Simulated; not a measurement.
# Mo: a trial structure relaxed

Aim: relax Mo from this start, graphite type (P6_3/mmc, No. 194), and see where it ends.

Computed with an electronic-structure code (DFT r2SCAN, scalar-relativistic, plane waves, PAW, unless a step's input says otherwise).

## 1. Starting point

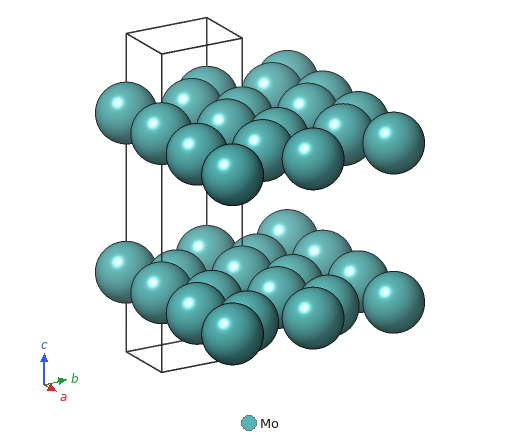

Start, viewed slightly off an axis; molybdenum teal. 3×2×1 cells are drawn. Atoms on the faces are drawn again on the opposite ones.

Coordinates:

```xyz
4
Lattice="3.0741 0.0000 0.0000 -1.5371 2.6623 0.0000 0.0000 0.0000 8.3726" Properties=species:S:1:pos:R:3 pbc="T T T"
Mo    0.0000    0.0000    2.0932
Mo    0.0000    0.0000    6.2795
Mo    0.0000    1.7749    6.2795
Mo    1.5371    0.8874    2.0932
```

This is candidate A: graphite type (P6_3/mmc, No. 194).

## 2. Probe: one point at the start (candidate A)

input.yaml reads:

```yaml
crystal:
  lattice:
    - [3.074130807, 0.0, 0.0]
    - [-1.5370654035, 2.6622753734, 0.0]
    - [0.0, 0.0, 8.3726326858]
  atoms:
    - { symbol: Mo, position: [0.0, 0.0, 0.25] }
    - { symbol: Mo, position: [0.0, 0.0, 0.75] }
    - { symbol: Mo, position: [0.3333333333, 0.6666666667, 0.75] }
    - { symbol: Mo, position: [0.6666666667, 0.3333333333, 0.25] }
basis:
  ecutwfc: 500
kpoints:
  mp_grid: { grid: [6, 6, 2] }
hamiltonian:
  xc: r2scan
scf:
  occupations: { method: gaussian, width: 0.1 }
  lower_state_search: "off"
output:
  forces: true
  stress: true
  eigenvalues: true
```

The log of the run (excerpt; [...] marks lines left out):

```text
Warning: RAYON_NUM_THREADS=1 ignored (pool sized by the plan → 1); use --threads N
[...]
Pseudopotentials: kind: paw
Pseudopotential: Mo, paw, valence charge 14, recommended cutoff 500 eV (meta_gga), Mo.paw
Functional definition: r2SCAN
[...]
Crystal: 4 atoms, lattice volume = 68.523 Å³
Basis set: ecut = 500 eV, 1759 PW (Γ), exchange–correlation on 96×96×256 points (64 copies of the dense FFT grid, shifted against one another)
Bands: 34, of which v1, the nominal top of the filled ones, is band 28 counted from 1 (27 counted from 0)
Symmetry: 24 space group operations
Space group: P63/mmc (ITA 194), of the structure as read, at distance tolerance 4.1e-5 Å
k-points: 14 of 72
[...]
SCF iter   1: F=-19825.488359 eV  HF=-19825.516340 eV  |F-HF|=2.80e-2  |Δ(HF+E_count)|=         —  Δρ=3.57e-2  dr2=1.45e0  dr2_τ=1.53e0  ethr=1.77e-3  ⟨swp⟩=6.3  Hψ=2297  notcnv=0
[...]
SCF iter   9: F=-19825.849148 eV  HF=-19825.849148 eV  |F-HF|=1.77e-8  |Δ(HF+E_count)|=   6.06e-7  Δρ=4.06e-6  dr2=7.26e-9  dr2_τ=1.09e-9  ethr=1.79e-10  ⟨swp⟩=10.5  Hψ=2284  notcnv=0
[...]
SCF converged after 9 iterations
Free energy (F): -19825.849148 eV
[...]
E sigma→0 (E₀):  -19825.840069 eV
Entropy (-TS):   -0.018156 eV (-4.539 meV/atom)
Fermi energy:    18.902932 eV
[...]
--- Forces (eV/Å), atoms counted from 1 ---
  atom   1  Mo     0.00000000    -0.00000000     0.00000000
  atom   2  Mo     0.00000000     0.00000000     0.00000000
  atom   3  Mo     0.00000000    -0.00000000     0.00000000
  atom   4  Mo    -0.00000000     0.00000000     0.00000000
[...]
--- Stress (GPa, compression-positive) ---
      408.237055       0.000000       0.000000
        0.000000     408.237055       0.000000
        0.000000       0.000000      -7.270415
  P = ⅓ Tr σ = 269.7346 GPa (2697.346 kbar)
--- Band table (eV; the first three rows and the last of 14) ---
[...]
```

Run time: 3 s. Hardware: 1 thread of an x86-64 CPU, shared host; peak memory 0.54 GiB.

The probe gives pressure 269.7 GPa, largest force 0.00 eV/Å, gap on this mesh none (metal). Stress or forces are large, so a loose relaxation on a coarse mesh comes first.

## 3. A loose first relaxation (candidate A)

Changes to input.yaml since step 2:

```diff
@@ -23 +23,6 @@
   eigenvalues: true
+relax:
+  adjacent_minimum: "off"
+  f_tol: 0.04
+  max_steps: 70
+  cell: { stress_tol: 0.4 }
```

The log of the run:

```text
Warning: RAYON_NUM_THREADS=1 ignored (pool sized by the plan → 1); use --threads N
Engine: dft, x86_64-unknown-linux-gnu
Pseudopotentials: kind: paw
Pseudopotential: Mo, paw, valence charge 14, recommended cutoff 500 eV (meta_gga), Mo.paw
Functional definition: r2SCAN
  parameter k0 = 0.174
  parameter k1 = 0.065
  parameter a1 = 4.9479
  exchange = r2scan_x(k0 = k0, k1 = k1, a1 = a1)
  correlation = r2scan_c
Crystal: 4 atoms, lattice volume = 68.523 Å³
Basis set: ecut = 500 eV, 1759 PW (Γ), exchange–correlation on 96×96×256 points (64 copies of the dense FFT grid, shifted against one another)
Bands: 34, of which v1, the nominal top of the filled ones, is band 28 counted from 1 (27 counted from 0)
Symmetry: 24 space group operations
Space group: P63/mmc (ITA 194), of the structure as read, at distance tolerance 4.1e-5 Å
k-points: 14 of 72
Non-local potential: Mo, projectors of the file, l = 0: 3, l = 1: 2, l = 2: 2, l = 3: 1
PAW form: soft (Blöchl's): semilocal exchange-correlation on the pseudo side does not see the compensation charge
PAW frozen core: Mo, regenerated for the run's functional (the file was generated under x = pbe(κ = 0.804, μ = 0.2195149727645171), c = pbe(β = 0.06672455060314922))
PAW one-centre angular grid: Mo, 590 points (default); XC on 160 Gauss nodes
Initial density: superposition of atomic densities (neutral atoms: chi_scale 0, normalization atom), corrected by the library's trained network
Initial wavefunctions: pseudopotential atomic-orbital guess
Functional: x = r2scan, c = r2scan; τ floored in thin density (d = 2e-4 eV/Å³)
SCF iter   1: F=-19825.488366 eV  HF=-19825.516336 eV  |F-HF|=2.80e-2  |Δ(HF+E_count)|=         —  Δρ=3.57e-2  dr2=1.45e0  dr2_τ=1.53e0  ethr=1.77e-3  ⟨swp⟩=6.3  Hψ=2297  notcnv=0
preconditioner: auto → LDOS  [metal: Δε(μ)=0.084 eV  Ē_g=7.991 eV  σ=0.100 eV  W_gap=0.43  n_scr=24 (ndim 8)  ℏωp=22.0 eV  f_vac=0.141  D(μ)=3.24/eV (n_scr^D=36)  β→1.0]
SCF iter   2: F=-19825.830809 eV  HF=-19825.747799 eV  |F-HF|=8.30e-2  |Δ(HF+E_count)|=   2.31e-1  Δρ=1.34e-2  dr2=9.16e-2  dr2_τ=1.37e-2  ethr=1.77e-3  ⟨swp⟩=3.1  Hψ=980  notcnv=0  defer=22
SCF iter   3: F=-19825.840338 eV  HF=-19825.837979 eV  |F-HF|=2.36e-3  |Δ(HF+E_count)|=   9.02e-2  Δρ=5.11e-3  dr2=2.65e-2  dr2_τ=1.91e-3  ethr=1.64e-4  ⟨swp⟩=2.7  Hψ=906  notcnv=0  defer=22
SCF iter   4: F=-19825.847219 eV  HF=-19825.847139 eV  |F-HF|=8.08e-5  |Δ(HF+E_count)|=   9.16e-3  Δρ=2.20e-3  dr2=3.18e-3  dr2_τ=8.68e-4  ethr=4.73e-5  ⟨swp⟩=2.2  Hψ=751  notcnv=0  defer=22
SCF iter   5: F=-19825.848967 eV  HF=-19825.848602 eV  |F-HF|=3.65e-4  |Δ(HF+E_count)|=   1.46e-3  Δρ=6.79e-4  dr2=2.03e-4  dr2_τ=5.16e-5  ethr=5.67e-6  ⟨swp⟩=2.1  Hψ=753  notcnv=0  defer=22
SCF iter   6: F=-19825.849129 eV  HF=-19825.849068 eV  |F-HF|=6.05e-5  |Δ(HF+E_count)|=   4.67e-4  Δρ=1.88e-4  dr2=1.16e-5  dr2_τ=7.74e-7  ethr=3.62e-7  ⟨swp⟩=2.6  Hψ=842  notcnv=0  defer=22
SCF iter   7: F=-19825.849146 eV  HF=-19825.849145 eV  |F-HF|=1.43e-6  |Δ(HF+E_count)|=   7.63e-5  Δρ=5.63e-5  dr2=2.53e-6  dr2_τ=2.11e-7  ethr=2.07e-8  ⟨swp⟩=2.5  Hψ=815  notcnv=0  defer=22
SCF iter   8: F=-19825.849148 eV  HF=-19825.849147 eV  |F-HF|=5.26e-7  |Δ(HF+E_count)|=   2.34e-6  Δρ=2.12e-5  dr2=2.06e-7  dr2_τ=2.86e-8  ethr=4.51e-9  ⟨swp⟩=2.2  Hψ=691  notcnv=0  defer=22
SCF iter   9: F=-19825.849148 eV  HF=-19825.849148 eV  |F-HF|=1.77e-8  |Δ(HF+E_count)|=   6.05e-7  Δρ=4.05e-6  dr2=7.20e-9  dr2_τ=1.08e-9  ethr=1.79e-10  ⟨swp⟩=10.5  Hψ=2284  notcnv=0
SCF 1 converged in 9 iterations: F = -19825.849148 eV  dr2 = 7.20e-9
relax step   1: F+E_penalty+E_count = -19825.84914766 eV  Δ(F+E_penalty+E_count) = +0.000e0 eV  max|allowed force component| = 6.939e-16 eV/Å  Δτ_max = 0.0000 Å  P = +269.735 GPa  Ω = 68.523 Å³  (9 SCF iters, dr2 threshold 1.00e-7 eV, accepted)
[... from here on, the SCF cycles and remarks between the steps are left out ...]
relax step   2: F+E_penalty+E_count = -19839.67446601 eV  Δ(F+E_penalty+E_count) = -1.383e1 eV  max|allowed force component| = 3.978e-16 eV/Å  Δτ_max = 0.0000 Å  P = +164.781 GPa  Ω = 75.292 Å³  energy of the carried Pulay correction = -3.495e-3 eV  (9 SCF iters, dr2 threshold 4.00e-7 eV, accepted)
relax step   3: F+E_penalty+E_count = -19848.65326219 eV  Δ(F+E_penalty+E_count) = -8.979e0 eV  max|allowed force component| = 2.035e-16 eV/Å  Δτ_max = 0.0000 Å  P = +97.290 GPa  Ω = 81.910 Å³  energy of the carried Pulay correction = -6.678e-3 eV  (8 SCF iters, dr2 threshold 4.00e-7 eV, accepted)
relax step   4: F+E_penalty+E_count = -19854.22870024 eV  Δ(F+E_penalty+E_count) = -5.575e0 eV  max|allowed force component| = 6.291e-16 eV/Å  Δτ_max = 0.0000 Å  P = +54.249 GPa  Ω = 88.129 Å³  energy of the carried Pulay correction = -9.507e-3 eV  (9 SCF iters, dr2 threshold 4.00e-7 eV, accepted)
relax step   5: F+E_penalty+E_count = -19857.69569083 eV  Δ(F+E_penalty+E_count) = -3.467e0 eV  max|allowed force component| = 4.441e-16 eV/Å  Δτ_max = 0.0000 Å  P = +27.464 GPa  Ω = 92.649 Å³  energy of the carried Pulay correction = -1.162e-2 eV  (9 SCF iters, dr2 threshold 4.00e-7 eV, accepted)
relax step   6: F+E_penalty+E_count = -19859.81407813 eV  Δ(F+E_penalty+E_count) = -2.118e0 eV  max|allowed force component| = 2.961e-16 eV/Å  Δτ_max = 0.0000 Å  P = +12.161 GPa  Ω = 93.713 Å³  energy of the carried Pulay correction = -1.244e-2 eV  (9 SCF iters, dr2 threshold 4.00e-7 eV, accepted)
relax step   7: F+E_penalty+E_count = -19861.03578432 eV  Δ(F+E_penalty+E_count) = -1.222e0 eV  max|allowed force component| = 2.128e-16 eV/Å  Δτ_max = 0.0000 Å  P = +4.268 GPa  Ω = 92.192 Å³  energy of the carried Pulay correction = -1.224e-2 eV  (9 SCF iters, dr2 threshold 4.00e-7 eV, accepted)
relax step   8: F+E_penalty+E_count = -19861.98706800 eV  Δ(F+E_penalty+E_count) = -9.513e-1 eV  max|allowed force component| = 4.533e-16 eV/Å  Δτ_max = 0.0000 Å  P = +0.421 GPa  Ω = 89.112 Å³  energy of the carried Pulay correction = -1.136e-2 eV  (8 SCF iters, dr2 threshold 4.00e-7 eV, accepted)
relax step   9: F+E_penalty+E_count = -19862.87216700 eV  Δ(F+E_penalty+E_count) = -8.851e-1 eV  max|allowed force component| = 3.146e-16 eV/Å  Δτ_max = 0.0000 Å  P = -1.045 GPa  Ω = 85.196 Å³  energy of the carried Pulay correction = -1.008e-2 eV  (8 SCF iters, dr2 threshold 4.00e-7 eV, accepted)
relax step  10: F+E_penalty+E_count = -19863.64892135 eV  Δ(F+E_penalty+E_count) = -7.768e-1 eV  max|allowed force component| = 3.331e-16 eV/Å  Δτ_max = 0.0000 Å  P = -0.276 GPa  Ω = 80.930 Å³  energy of the carried Pulay correction = -8.538e-3 eV  (8 SCF iters, dr2 threshold 4.00e-7 eV, accepted)
relax step  11: F+E_penalty+E_count = -19864.23077692 eV  Δ(F+E_penalty+E_count) = -5.819e-1 eV  max|allowed force component| = 1.388e-16 eV/Å  Δτ_max = 0.0000 Å  P = +1.942 GPa  Ω = 76.854 Å³  energy of the carried Pulay correction = -7.007e-3 eV  (8 SCF iters, dr2 threshold 4.00e-7 eV, accepted)
relax step  12: F+E_penalty+E_count = -19864.68579843 eV  Δ(F+E_penalty+E_count) = -4.550e-1 eV  max|allowed force component| = 1.480e-16 eV/Å  Δτ_max = 0.0000 Å  P = -2.294 GPa  Ω = 75.942 Å³  energy of the carried Pulay correction = -7.027e-3 eV  (8 SCF iters, dr2 threshold 4.00e-7 eV, accepted)
relax step  13: F+E_penalty+E_count = -19864.69218742 eV  Δ(F+E_penalty+E_count) = -6.389e-3 eV  max|allowed force component| = 5.439e-17 eV/Å  Δτ_max = 0.0000 Å  P = +0.668 GPa  Ω = 74.623 Å³  energy of the carried Pulay correction = -6.431e-3 eV  (6 SCF iters, dr2 threshold 4.00e-7 eV, accepted)
relax step  14: F+E_penalty+E_count = -19864.69407257 eV  Δ(F+E_penalty+E_count) = -1.885e-3 eV  max|allowed force component| = 3.238e-16 eV/Å  Δτ_max = 0.0000 Å  P = +0.136 GPa  Ω = 74.928 Å³  energy of the carried Pulay correction = -6.554e-3 eV  (6 SCF iters, dr2 threshold 4.00e-7 eV, accepted)
relax step  15: F+E_penalty+E_count = -19864.96275560 eV  Δ(F+E_penalty+E_count) = -2.687e-1 eV  max|allowed force component| = 2.683e-16 eV/Å  Δτ_max = 0.0000 Å  P = +4.714 GPa  Ω = 74.928 Å³  stress off target by 7.10e0 GPa  SCF on the basis re-selected at this cell (its energy is not comparable with the rows above)  (8 SCF iters)
relax step  16: F+E_penalty+E_count = -19865.01505320 eV  Δ(F+E_penalty+E_count) = -5.230e-2 eV  max|allowed force component| = 2.267e-16 eV/Å  Δτ_max = 0.0000 Å  P = +1.108 GPa  Ω = 76.320 Å³  energy of the carried Pulay correction = -5.376e-4 eV  (7 SCF iters, dr2 threshold 4.00e-7 eV, accepted)
relax step  17: F+E_penalty+E_count = -19865.01679440 eV  Δ(F+E_penalty+E_count) = -1.741e-3 eV  max|allowed force component| = 2.961e-16 eV/Å  Δτ_max = 0.0000 Å  P = -0.007 GPa  Ω = 76.804 Å³  energy of the carried Pulay correction = -7.411e-4 eV  (5 SCF iters, dr2 threshold 4.00e-7 eV, accepted)
relax step  18: F+E_penalty+E_count = -19865.01757051 eV  Δ(F+E_penalty+E_count) = -7.761e-4 eV  max|allowed force component| = 2.683e-16 eV/Å  Δτ_max = 0.0000 Å  P = -0.005 GPa  Ω = 76.804 Å³  stress off target by 2.72e-2 GPa  SCF on the basis re-selected at this cell (its energy is not comparable with the rows above)  (6 SCF iters)
basis re-selected at this cell: Δ(F+E_penalty+E_count) = -7.761e-4 eV, ΔP = +0.002 GPa vs the last step (what re-selecting the basis moved, of the pressure what is left beyond the Pulay correction that the steps carried, after the strain that the cell walked since its last selection, with what the two solves' SCF thresholds leave and, on support functions, any second-order correction that the steps lacked; it is no measure of the basis error at this ecutwfc). This SCF's stress stands 2.72e-2 GPa from its target on what of the cell is left free (relax.cell.stress_tol is 4.00e-1 GPa) and its largest allowed force component is 2.68e-16 eV/Å (relax.f_tol is 4.00e-2 eV/Å): within both
SCF converged after 6 iterations
Free energy (F): -19865.017571 eV
Harris-Foulkes:  -19865.017571 eV  (|F-HF|=7.13e-10)
Internal energy: -19865.006332 eV  (E = F + TS)
E sigma→0 (E₀):  -19865.011951 eV
Entropy (-TS):   -0.011238 eV (-2.810 meV/atom)
Fermi energy:    16.215249 eV
--- Per-component energies (eV) ---
  E_band       = -516.525109
  E_kinetic    = 1763.204940
  E_local      = -4258.290594  (includes V_loc(G=0)·N_el)
  E_nonlocal   = 580.836414
  E_hartree    = 1466.520627
  E_xc         = -709.707142
  E_vxc        = -1019.111761  (∫ρ·V_xc dr)
  E_paw        = -12873.067335  (= ΣΔE_a)
  E_vpaw       = -584.231490  (= ΣTr[D̂ρ^β])
  E_aug_tail   = 0.000012  (compensation charges beyond the density's cutoff)
  E_vtau       = 68.026556  (kinetic-family band-sum trace: ∫τ·v_τ [+ j·A + Jᵃ·Aᵃ] dr)
  E_ewald      = -5833.618442
  E_core_change = -0.884815  (= ΣΔE_core)
  E_smearing   = -0.011238  (= −TS)
  E_closure    = 0.000000  (closes the sum)
  Σ components = -19865.017571   (vs F -19865.017571, Δ=0.00e0)
--- Forces (eV/Å), atoms counted from 1 ---
  atom   1  Mo     0.00000000    -0.00000000     0.00000000
  atom   2  Mo     0.00000000     0.00000000     0.00000000
  atom   3  Mo    -0.00000000    -0.00000000     0.00000000
  atom   4  Mo    -0.00000000     0.00000000     0.00000000
  max |Σ_I F_I| component: 3.70e-17 eV/Å
--- Stress (GPa, compression-positive) ---
       -0.020674       0.000000       0.000000
       -0.000000      -0.020674      -0.000000
        0.000000      -0.000000       0.027160
  P = ⅓ Tr σ = -0.0047 GPa (-0.047 kbar)
--- Band table (eV; the first three rows and the last of 14) ---
  k-point 0: bands = ["-46.7665", "-46.6426", "-46.1361", "-45.9038", "-20.9841", "-20.6624", "-20.6624", "-20.5290", "-20.5290", "-19.8849", "-19.8757", "-18.9661", "-18.9661", "-18.8737", "-18.8737", "-18.7027", "10.0813", "12.3174", "12.5976", "12.5976", "12.7375", "14.9095", "14.9095", "15.0367", "15.0367", "15.4117", "15.4117", "16.1578", "16.1578", "16.7355", "16.7355", "16.9736", "17.0412", "18.8410"]
[... 3 lines left out ...]
--- Relaxed structure (16 steps of the walk, 16 accepted, 2 SCFs on fresh bases) ---
  F+E_penalty+E_count = -19865.01757051 eV   max|allowed force component| = 2.683e-16 eV/Å   (the final SCF, on the basis selected at the relaxed cell)
  cell:  # Å, volume = 76.8039 Å³
    - [4.225356769636667, 0.0, 0.0]
    - [-2.1126783848183335, 3.6592663025579055, 0.0]
    - [0.0, 0.0, 4.967361431644275]
  atoms:
    - { symbol: Mo, position: [1.4900190866583737e-34, 2.2606718810244932e-35, 0.25] }
    - { symbol: Mo, position: [-3.4606581118272796e-34, -2.366169902138969e-34, 0.75] }
    - { symbol: Mo, position: [0.33333333333333337, 0.6666666666666669, 0.75] }
    - { symbol: Mo, position: [0.666666666666667, 0.33333333333333337, 0.25] }
```

Run time: 52 s. Hardware: 1 thread of an x86-64 CPU, shared host; peak memory 0.58 GiB.

The steps of the relaxation:

```
step  E - E(step 1) (eV/cell)  largest force component (eV/Å)  pressure (GPa)  volume (Å³)
   1                   0.0000                          0.0000          269.73        68.52
   2                 -13.8253                          0.0000          164.78        75.29
   3                 -22.8041                          0.0000           97.29        81.91
   4                 -28.3796                          0.0000           54.25        88.13
   5                 -31.8465                          0.0000           27.46        92.65
   6                 -33.9649                          0.0000           12.16        93.71
   7                 -35.1866                          0.0000            4.27        92.19
   8                 -36.1379                          0.0000            0.42        89.11
   9                 -37.0230                          0.0000           -1.04        85.20
  10                 -37.7998                          0.0000           -0.28        80.93
  11                 -38.3816                          0.0000            1.94        76.85
  12                 -38.8367                          0.0000           -2.29        75.94
  13                 -38.8430                          0.0000            0.67        74.62
  14                 -38.8449                          0.0000            0.14        74.93
  15                 -39.1136                          0.0000            4.71        74.93
  16                 -39.1659                          0.0000            1.11        76.32
  17                 -39.1676                          0.0000           -0.01        76.80
  18                 -39.1684                          0.0000            0.00        76.80
```

Step 1 is the start. Steps 15, 18 each repeat the geometry before them on a plane-wave basis chosen anew, so the energy can jump there without any move.

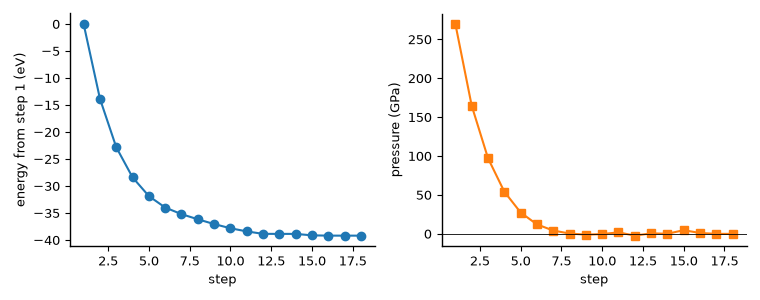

Energy and pressure along the relaxation.

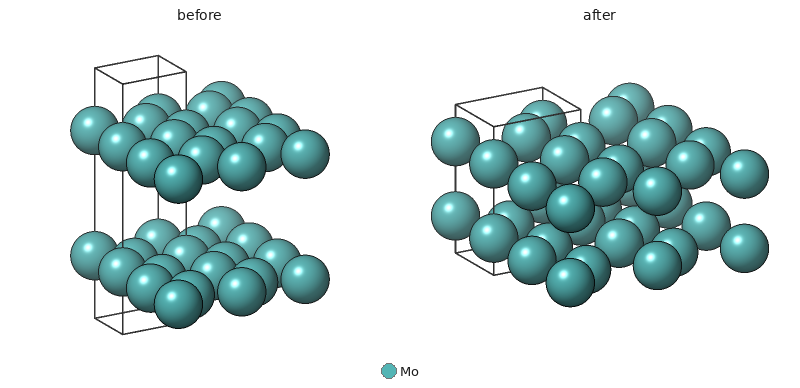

Before and after, at one scale.

|  | before | after | change |
| --- | --- | --- | --- |
| a (Å) | 3.074 | 4.225 | +37.4 % |
| b (Å) | 3.074 | 4.225 | +37.4 % |
| c (Å) | 8.373 | 4.967 | -40.7 % |
| volume (Å³/atom) | 17.13 | 19.20 | +12.1 % |
| shortest distance (Å) | 1.775 | 2.440 | +37.4 % |
| space group (0.01 Å) | P6_3/mmc | P6_3/mmc | same |

Forces and stress were held to the start's 24 operations: a distortion of lower symmetry was not tested.

## 4. A loose first relaxation (candidate A)

Changes to input.yaml since step 3:

```diff
@@ -2,5 +2,5 @@
   lattice:
-    - [3.074130807, 0.0, 0.0]
-    - [-1.5370654035, 2.6622753734, 0.0]
-    - [0.0, 0.0, 8.3726326858]
+    - [4.2253567696, 0.0, 0.0]
+    - [-2.1126783848, 3.6592663026, 0.0]
+    - [0.0, 0.0, 4.9673614316]
   atoms:
@@ -13,3 +13,3 @@
 kpoints:
-  mp_grid: { grid: [6, 6, 2] }
+  mp_grid: { grid: [6, 6, 4] }
 hamiltonian:
```

The log of the run (excerpt; [...] marks lines left out):

```text
Warning: RAYON_NUM_THREADS=1 ignored (pool sized by the plan → 1); use --threads N
[...]
Pseudopotentials: kind: paw
Pseudopotential: Mo, paw, valence charge 14, recommended cutoff 500 eV (meta_gga), Mo.paw
Functional definition: r2SCAN
[...]
Crystal: 4 atoms, lattice volume = 76.804 Å³
Basis set: ecut = 500 eV, 1921 PW (Γ), exchange–correlation on 128×128×160 points (64 copies of the dense FFT grid, shifted against one another)
Bands: 34, of which v1, the nominal top of the filled ones, is band 28 counted from 1 (27 counted from 0)
Symmetry: 24 space group operations
Space group: P63/mmc (ITA 194), of the structure as read, at distance tolerance 4.3e-5 Å
k-points: 21 of 144
[...]
SCF iter   1: F=-19864.956950 eV  HF=-19865.125257 eV  |F-HF|=1.68e-1  |Δ(HF+E_count)|=         —  Δρ=1.61e-2  dr2=2.67e-1  dr2_τ=8.87e-2  ethr=1.77e-3  ⟨swp⟩=4.8  Hψ=2663  notcnv=0
[...]
        0.061805      -0.000000      -0.000000
        0.000000       0.061805       0.000000
       -0.000000       0.000000      -0.004820
  P = ⅓ Tr σ = 0.0396 GPa (0.396 kbar)
--- Band table (eV; the first three rows and the last of 21) ---
[...]
--- Relaxed structure (3 steps of the walk, 3 accepted, 1 SCFs on fresh bases) ---
  F+E_penalty+E_count = -19865.12731337 eV   max|allowed force component| = 3.146e-16 eV/Å   (the final SCF, on the basis selected at the relaxed cell)
  cell:  # Å, volume = 76.5347 Å³
    - [4.2326634581265195, -1.2252445806801278e-32, 4.0760101508668535e-19]
    - [-2.1163317290632597, 3.6655940804076574, -2.0380050754334268e-19]
    - [4.791788415049863e-19, -1.5004237625551759e-34, 4.9328752774350315]
  atoms:
    - { symbol: Mo, position: [-5.416677968589101e-34, 3.754386572067604e-33, 0.25] }
    - { symbol: Mo, position: [-2.5879683627703482e-33, -3.4035093223416594e-33, 0.7499999999999999] }
    - { symbol: Mo, position: [0.3333333333333333, 0.6666666666666667, 0.7499999999999999] }
    - { symbol: Mo, position: [0.6666666666666667, 0.3333333333333333, 0.25] }
```

Run time: 15 s. Hardware: 1 thread of an x86-64 CPU, shared host; peak memory 0.6 GiB.

The steps of the relaxation:

| step | energy from step 1 (eV/cell) | largest force component (eV/Å) | pressure (GPa) | volume (Å³) |
| --- | --- | --- | --- | --- |
| 1 | 0.0000 | 0.0000 | -0.42 | 76.80 |
| 2 | -0.0025 | 0.0000 | 0.61 | 76.28 |
| 3 | -0.0029 | 0.0000 | 0.04 | 76.53 |
| 4 | -0.0028 | 0.0000 | 0.04 | 76.53 |

Step 1 is the start. Step 4 repeats the geometry before it on a plane-wave basis chosen anew for that cell, so its energy need not be comparable with the rows above.

|  | before | after | change |
| --- | --- | --- | --- |
| a (Å) | 4.225 | 4.233 | +0.2 % |
| b (Å) | 4.225 | 4.233 | +0.2 % |
| c (Å) | 4.967 | 4.933 | -0.7 % |
| volume (Å³/atom) | 19.20 | 19.13 | -0.4 % |
| shortest distance (Å) | 2.440 | 2.444 | +0.2 % |
| space group (0.01 Å) | P6_3/mmc | P6_3/mmc | same |

The run keeps the 24 symmetry operations of the start, so it could not have lowered the symmetry.

(Part 1 of 2 ends here.)
